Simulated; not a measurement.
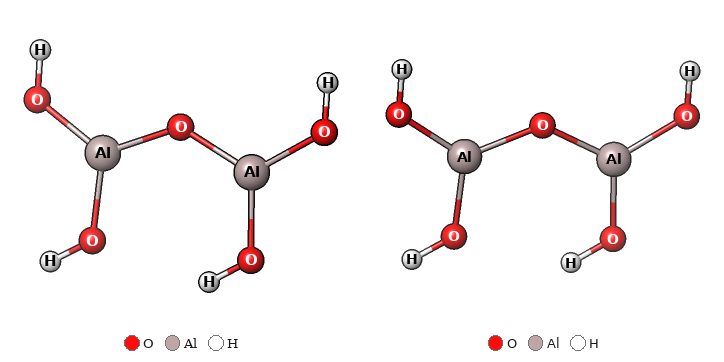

The same structure drawn twice, from different directions.

Computed geometry: PBE0-D4/def2-TZVP optimisation. No frequency run is at hand to confirm it as a minimum.

What does the picture show?

The molecule is Al₂H₄O₅. This geometry has Cs symmetry. All atoms lie on one plane. Coordination: 5 O bent; 2 Al trigonal planar.

Timing: the PBE0-D4/def2-TZVP relaxation behind this took 23 s of wall time on one NVIDIA H100 GPU, with 2 threads (processor not recorded). Shared GPU; development build.
